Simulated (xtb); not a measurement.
Calculation of the molecule and its ions of BSiH2Cl3

The run: calculation of the molecule and its ions of BSiH2Cl3. Method and program: GFN2-xTB, GBSA solvent acetonitrile (xtb 6.7.1).

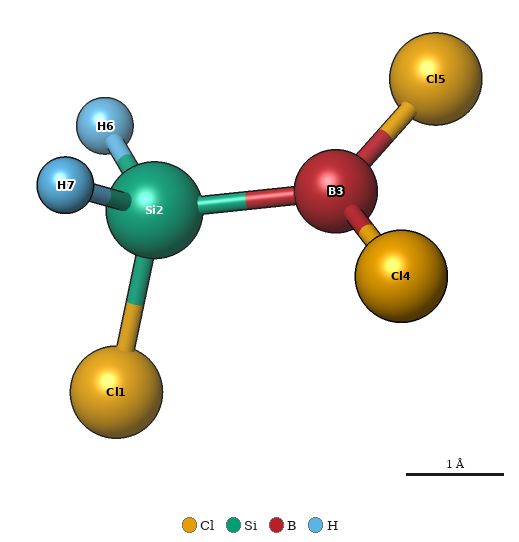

The structure as given in the input (ball-and-stick view, seen at a tilt; atoms are numbered from 1 in the order of the input).

Input file (geo.gen):
```
7 C
 Cl Si B H
   1  1     -1.52920600     -0.67598000      1.65939300
   2  2      0.15537200     -0.03607000      0.79926700
   3  3     -0.06772300      0.12138200     -1.14699400
   4  1     -0.48969400     -1.20272400     -2.13447500
   5  1      0.21136400      1.69433600     -1.92869400
   6  4      0.58660400      1.19630400      1.57443300
   7  4      1.14396700     -1.05021500      1.16011600
```

File xtb.inp:
```
$chrg 0
$spin 0
$end
```

Command:
```bash
xtb geo.gen --input xtb.inp --gfn 2 --gbsa acetonitrile --vomega --cma -P 1 > geo.out 2> xtb.err
```

The program's output:
```
* xtb version 6.7.1
   ID    Z sym.   atoms
    1   17 Cl     1, 4, 5
    2   14 Si     2
    3    5 B      3
    4    1 H      6, 7

           -------------------------------------------------
          |                Calculation Setup                |
           -------------------------------------------------

          program call               : xtb geo.gen --input xtb.inp --gfn 2 --gbsa acetonitrile --vomega --cma -P 1
          coordinate file            : geo.gen
          omp threads                :                     1

           -------------------------------------------------
          |                 G F N 2 - x T B                 |
           -------------------------------------------------

      * Hamiltonian:
        H0-scaling (s, p, d)           1.850000    2.230000    2.230000
        zeta-weighting                 0.500000
      * Dispersion:
        s8                             2.700000
        a1                             0.520000
        a2                             5.000000
        s9                             5.000000
      * Repulsion:
        kExp                           1.500000    1.000000
        rExp                           1.000000
      * Coulomb:
        alpha                          2.000000
        third order                    shell-resolved
        anisotropic                    true
        a3                             3.000000
        a5                             4.000000
        cn-shift                       1.200000
        cn-exp                         4.000000
        max-rad                        5.000000

      * Solvation model:               GBSA
        Solvent                        acetonitrile
        Parameter file                 internal GFN2-xTB/GBSA
        Dielectric constant                3.7500E+01
        Reference state                gsolv [1 M gas/solution]
        Free energy shift                  2.0473E-03 Eh       1.2847E+00 kcal/mol
        Temperature                        2.9815E+02 K
        Density                            7.8600E-01 kg/L
        Solvent mass                       4.1050E+01 g/mol
        Interaction kernel             Still
        Born radius scaling (c1)           1.5800E+00
        Born radii integrator          GBOBC
        Born offset                        1.3788E-02 a0       2.6056E-02 AA
        H-bond correction              true
        Ion screening                  false
        Surface tension                    1.0000E-05 Eh       1.5569E+01 dyn/cm
        Grid points                               230 per atom

          ...................................................
          :                      SETUP                      :
          :.................................................:
          :  # basis functions                  46          :
          :  # atomic orbitals                  42          :
          :  # shells                           16          :
          :  # electrons                        30          :
          :  max. iterations                   250          :
          :  Hamiltonian                  GFN2-xTB          :
          :  restarted?                      false          :
          :  GBSA solvation                   true          :
          :  PC potential                    false          :
          :  electronic temp.          300.0000000     K    :
          :  accuracy                    1.0000000          :
          :  -> integral cutoff          0.2500000E+02      :
          :  -> integral neglect         0.1000000E-07      :
          :  -> SCF convergence          0.1000000E-05 Eh   :
          :  -> wf. convergence          0.1000000E-03 e    :
          :  Broyden damping             0.4000000          :
          :  net charge                          0          :
          :  unpaired electrons                  0          :
          ...................................................

 iter      E             dE          RMSdq      gap      omega  full diag
   1    -17.5549080 -0.175549E+02  0.977E+00    3.58       0.0  T
   2    -17.6862559 -0.131348E+00  0.738E+00    1.99       1.0  T
   3    -17.7516726 -0.654167E-01  0.338E+00    2.94       1.0  T
   4    -17.7482034  0.346925E-02  0.323E+00    2.46       1.0  T
   5    -17.7665072 -0.183038E-01  0.211E+00    2.63       1.0  T
   6    -17.7734464 -0.693918E-02  0.607E-01    2.92       1.0  T
   7    -17.7753126 -0.186618E-02  0.261E-01    2.83       1.0  T
   8    -17.7754132 -0.100681E-03  0.121E-01    2.84       1.0  T
   9    -17.7754264 -0.132142E-04  0.657E-02    2.85       1.0  T
  10    -17.7754360 -0.956614E-05  0.497E-02    2.86       1.0  T
  11    -17.7754425 -0.647001E-05  0.231E-02    2.85       1.6  T
  12    -17.7754447 -0.220259E-05  0.104E-02    2.85       3.6  T
  13    -17.7754449 -0.251818E-06  0.513E-03    2.85       7.4  T
  14    -17.7754450 -0.839698E-07  0.124E-03    2.85      30.5  T
  15    -17.7754450  0.198903E-08  0.120E-03    2.85      31.5  T
  16    -17.7754450 -0.426181E-08  0.239E-04    2.85     158.0  T
  17    -17.7754450  0.111651E-09  0.280E-04    2.85     134.8  T

   *** convergence criteria satisfied after 17 iterations ***

         #    Occupation            Energy/Eh            Energy/eV
      -------------------------------------------------------------
         1        2.0000           -1.0727368             -29.1907
       ...           ...                  ...                  ...
         9        2.0000           -0.4651392             -12.6571
        10        2.0000           -0.4599872             -12.5169
        11        2.0000           -0.4522910             -12.3075
        12        2.0000           -0.4475912             -12.1796
        13        2.0000           -0.4436497             -12.0723
        14        2.0000           -0.4286625             -11.6645
        15        2.0000           -0.4040518             -10.9948 (HOMO)
        16                         -0.2993367              -8.1454 (LUMO)
        17                         -0.2026272              -5.5138
        18                         -0.1864898              -5.0746
        19                         -0.1670323              -4.5452
        20                         -0.0778087              -2.1173
       ...                                ...                  ...
        42                          0.7756200              21.1057
      -------------------------------------------------------------
                  HL-Gap            0.1047151 Eh            2.8494 eV
             Fermi-level           -0.3516942 Eh           -9.5701 eV

 SCC (total)                   0 d,  0 h,  0 min,  0.007 sec
 SCC setup                      ...        0 min,  0.000 sec (  2.090%)
 Dispersion                     ...        0 min,  0.000 sec (  0.358%)
 classical contributions        ...        0 min,  0.000 sec (  0.126%)
 integral evaluation            ...        0 min,  0.001 sec ( 15.489%)
 iterations                     ...        0 min,  0.004 sec ( 56.990%)
 molecular gradient             ...        0 min,  0.002 sec ( 24.097%)
 printout                       ...        0 min,  0.000 sec (  0.754%)

         :::::::::::::::::::::::::::::::::::::::::::::::::::::
         ::                     SUMMARY                     ::
         :::::::::::::::::::::::::::::::::::::::::::::::::::::
         :: total energy             -17.731737135621 Eh    ::
         :: total w/o Gsasa/hb       -17.727824715576 Eh    ::
         :: gradient norm              0.036263099047 Eh/a0 ::
         :: HOMO-LUMO gap              2.849442771929 eV    ::
         ::.................................................::
         :: SCC energy               -17.775438440795 Eh    ::
         :: -> isotropic ES            0.048040496118 Eh    ::
         :: -> anisotropic ES         -0.000355779938 Eh    ::
         :: -> anisotropic XC         -0.001292757428 Eh    ::
         :: -> dispersion             -0.006239721180 Eh    ::
         :: -> Gsolv                  -0.006672582590 Eh    ::
         ::    -> Gelec               -0.002760162544 Eh    ::
         ::    -> Gsasa               -0.005817944415 Eh    ::
         ::    -> Ghb                 -0.000141750982 Eh    ::
         ::    -> Gshift               0.002047275352 Eh    ::
         :: repulsion energy           0.043701305174 Eh    ::
         :: add. restraining           0.000000000000 Eh    ::
         :: total charge               0.000000000000 e     ::
         :::::::::::::::::::::::::::::::::::::::::::::::::::::

           -------------------------------------------------
          |        vertical delta SCC IP calculation        |
           -------------------------------------------------

 iter      E             dE          RMSdq      gap      omega  full diag
   1    -17.3281412 -0.173281E+02  0.353E+00    2.85       0.0  T
   2    -17.3299833 -0.184208E-02  0.391E+00    2.41       1.0  T
   3    -17.3459452 -0.159619E-01  0.296E+00    2.54       1.0  T
   4    -17.3497863 -0.384115E-02  0.116E+00    2.49       1.0  T
   5    -17.3518764 -0.209002E-02  0.772E-01    2.58       1.0  T
   6    -17.3521655 -0.289186E-03  0.481E-01    2.58       1.0  T
   7    -17.3525461 -0.380504E-03  0.310E-01    2.59       1.0  T
   8    -17.3526724 -0.126323E-03  0.116E-01    2.59       1.0  T
   9    -17.3526924 -0.200605E-04  0.759E-02    2.59       1.0  T
  10    -17.3527012 -0.879944E-05  0.343E-02    2.59       1.1  T
  11    -17.3527040 -0.273584E-05  0.217E-02    2.59       1.7  T
  12    -17.3527056 -0.164413E-05  0.966E-03    2.59       3.9  T
  13    -17.3527058 -0.153147E-06  0.469E-03    2.59       8.1  T
  14    -17.3527058 -0.720183E-07  0.225E-03    2.59      16.8  T
  15    -17.3527059 -0.730889E-08  0.117E-03    2.59      32.3  T
  16    -17.3527059 -0.261454E-08  0.539E-04    2.59      70.2  T
  17    -17.3527059 -0.611909E-09  0.206E-04    2.59     183.7  T
     SCC iter.                  ...        0 min,  0.004 sec
     gradient                   ...        0 min,  0.002 sec
------------------------------------------------------------------------
empirical IP shift (eV):    4.8455
delta SCC IP (eV):    6.6578
------------------------------------------------------------------------
           -------------------------------------------------
          |        vertical delta SCC EA calculation        |
           -------------------------------------------------

 iter      E             dE          RMSdq      gap      omega  full diag
   1    -17.8804650 -0.178805E+02  0.668E+00    2.73       0.0  T
   2    -17.9682043 -0.877394E-01  0.904E+00    1.32       1.0  T
   3    -17.9950837 -0.268793E-01  0.836E+00    1.49       1.0  T
   4    -17.8935313  0.101552E+00  0.642E+00    1.02       1.0  T
   5    -18.0336863 -0.140155E+00  0.184E+00    1.85       1.0  T
   6    -18.0362356 -0.254935E-02  0.107E+00    1.89       1.0  T
   7    -18.0380596 -0.182393E-02  0.615E-01    2.00       1.0  T
   8    -18.0384324 -0.372815E-03  0.233E-01    1.99       1.0  T
   9    -18.0384664 -0.339800E-04  0.176E-01    1.98       1.0  T
  10    -18.0385245 -0.581081E-04  0.824E-02    2.01       1.0  T
  11    -18.0385303 -0.581470E-05  0.554E-02    2.01       1.0  T
  12    -18.0385342 -0.391817E-05  0.228E-02    2.01       1.7  T
  13    -18.0385357 -0.151179E-05  0.157E-02    2.00       2.4  T
  14    -18.0385360 -0.250440E-06  0.534E-03    2.00       7.1  T
  15    -18.0385360 -0.680126E-07  0.207E-03    2.00      18.2  T
  16    -18.0385361 -0.707102E-08  0.181E-03    2.00      20.9  T
  17    -18.0385361 -0.191027E-08  0.913E-04    2.00      41.4  T
  18    -18.0385361 -0.496438E-09  0.233E-04    2.00     161.9  T
     SCC iter.                  ...        0 min,  0.004 sec
     gradient                   ...        0 min,  0.002 sec
------------------------------------------------------------------------
empirical EA shift (eV):    4.8455
delta SCC EA (eV):    2.3136
------------------------------------------------------------------------

------------------------------------------------------------------------
Calculation of global electrophilicity index (IP+EA)²/(8·(IP-EA))
Global electrophilicity index (eV):    2.3159
------------------------------------------------------------------------
           -------------------------------------------------
          |                Property Printout                |
           -------------------------------------------------

    * Orbital Energies and Occupations

         #    Occupation            Energy/Eh            Energy/eV
      -------------------------------------------------------------
         1        2.0000           -1.0460914             -28.4656
       ...           ...                  ...                  ...
         4        2.0000           -0.6702300             -18.2379
         5        2.0000           -0.4843498             -13.1798
         6        2.0000           -0.4497535             -12.2384
         7        2.0000           -0.4416525             -12.0180
         8        2.0000           -0.4352314             -11.8432
         9        2.0000           -0.4339279             -11.8078
        10        2.0000           -0.4300839             -11.7032
        11        2.0000           -0.4196344             -11.4188
        12        2.0000           -0.4088606             -11.1257
        13        2.0000           -0.4082818             -11.1099
        14        2.0000           -0.4002775             -10.8921
        15        2.0000           -0.3579324              -9.7398
        16        1.0000           -0.2277538              -6.1975 (HOMO)
        17                         -0.1541091              -4.1935 (LUMO)
        18                         -0.1333629              -3.6290
        19                         -0.1167568              -3.1771
        20                         -0.0256040              -0.6967
        21                         -0.0181769              -0.4946
        22                         -0.0059418              -0.1617
        23                          0.0080280               0.2185
        24                          0.0202785               0.5518
        25                          0.0434311               1.1818
        26                          0.0435546               1.1852
        27                          0.0506972               1.3795
       ...                                ...                  ...
        42                          0.8190777              22.2882
      -------------------------------------------------------------
                  HL-Gap            0.0736447 Eh            2.0040 eV
             Fermi-level           -0.2418873 Eh           -6.5821 eV

     #   Z          covCN         q      C6AA      α(0)
     1  17 Cl       0.805    -0.378   111.313    16.140
     2  14 Si       3.592     0.396   100.840    19.295
     3   5 B        2.581     0.232    18.600     7.348
     4  17 Cl       0.921    -0.409   112.504    16.227
     5  17 Cl       0.917    -0.456   114.147    16.345
     6   1 H        0.898    -0.213    11.905     5.399
     7   1 H        0.919    -0.171     8.876     4.659

 Mol. C6AA /au·bohr⁶  :       2746.802781
 Mol. C8AA /au·bohr⁸  :     114585.917176
 Mol. α(0) /au        :         85.412289

Wiberg/Mayer (AO) data.
largest (>0.10) Wiberg bond orders for each atom

 ---------------------------------------------------------------------------
     #   Z sym  total        # sym  WBO       # sym  WBO       # sym  WBO
 ---------------------------------------------------------------------------
     1  17 Cl   1.040 --     2 Si   0.920
     2  14 Si   3.909 --     3 B    1.219     1 Cl   0.920     7 H    0.868
                             6 H    0.854
     3   5 B    3.099 --     2 Si   1.219     4 Cl   0.910     5 Cl   0.839
     4  17 Cl   0.970 --     3 B    0.910
     5  17 Cl   0.887 --     3 B    0.839
     6   1 H    0.954 --     2 Si   0.854
     7   1 H    0.971 --     2 Si   0.868
 ---------------------------------------------------------------------------

Topologies differ in total number of bonds
Writing topology from bond orders to xtbtopo.mol

molecular dipole:
                 x           y           z       tot (Debye)
 q only:       -3.930      -0.828      -0.636
   full:       -3.965      -1.067      -0.705      10.588
molecular quadrupole (traceless):
                xx          xy          yy          xz          yz          zz
 q only:      -20.475       2.142       5.689       0.207       1.989      14.786
  q+dip:      -17.993       3.095       1.361       1.107       1.952      16.632
   full:      -19.285       2.973       2.817       0.780       1.451      16.468

           -------------------------------------------------
          | TOTAL ENERGY              -17.994828164848 Eh   |
          | GRADIENT NORM               0.097098880010 Eh/α |
          | HOMO-LUMO GAP               2.003973930403 eV   |
           -------------------------------------------------

------------------------------------------------------------------------
------------------------------------------------------------------------
 total:
 *  cpu-time:     0 d,  0 h,  0 min,  0.027 sec
 * ratio c/w:     1.000 speedup
 SCF:
 *  cpu-time:     0 d,  0 h,  0 min,  0.020 sec
 * ratio c/w:     1.000 speedup
```

Summary:

- outcome: converged
- electrons treated: 30
- total energy: −17.731737 hartree
- dispersion energy: −0.006240 hartree
- solvation energy: −0.006673 hartree
- basis functions: 46
- hardware: 1 thread of Intel Xeon (Granite Rapids), 64 GiB of memory available, shared host
- peak memory: 0.068 GiB
